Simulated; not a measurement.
# Neighbours in KCaF₃, shell by shell

KCaF₃ (space group R3̄c, No. 167), a = 6.090 Å and c = 14.515 Å. This is the relaxed structure, by LDA.

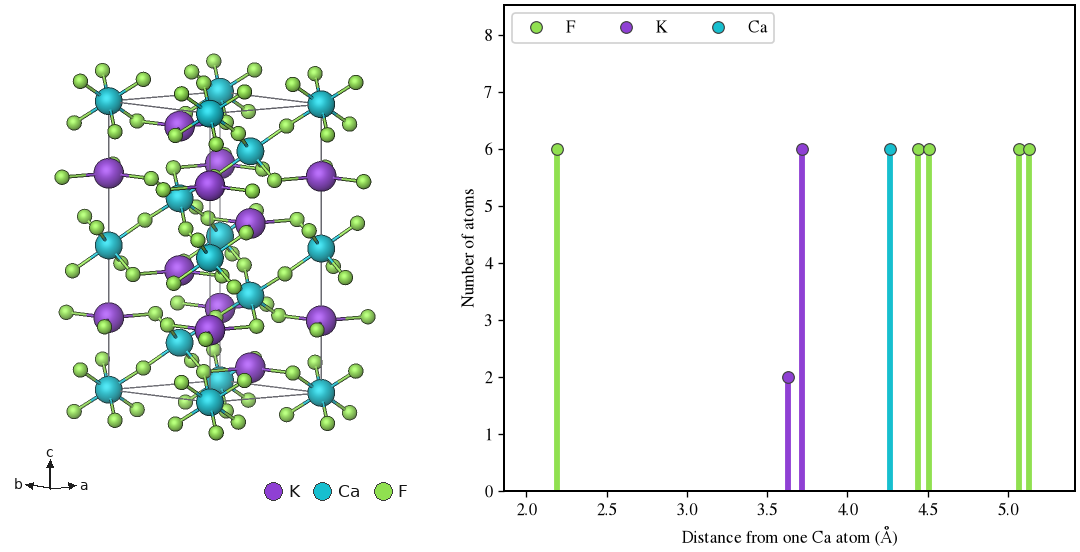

Counting outward from one Ca, the atoms come in shells: 6 F at 2.19 Å, 2 K at 3.63 Å, 6 K at 3.72 Å and 6 Ca at 4.27 Å. These are the distances at which a pair distribution function of the crystal peaks. The nearest other Ca atoms lie 4.27 Å away, 1.95 times as far as the first shell.

```
distance (Å)  element  atoms
       2.190        F      6
       3.629        K      2
       3.718        K      6
       4.268       Ca      6
       4.438        F      6
       4.511        F      6
       5.066        F      6
       5.131        F      6
```

This arrangement was built for the calculation; it isn't taken from a measured crystal.

Run time: 9.7 s on 4 threads of Arm Neoverse V1, shared host (cell relaxation, LDA, KCaF3, 10 atoms, k-mesh 6×6×6, cutoff 420 eV).
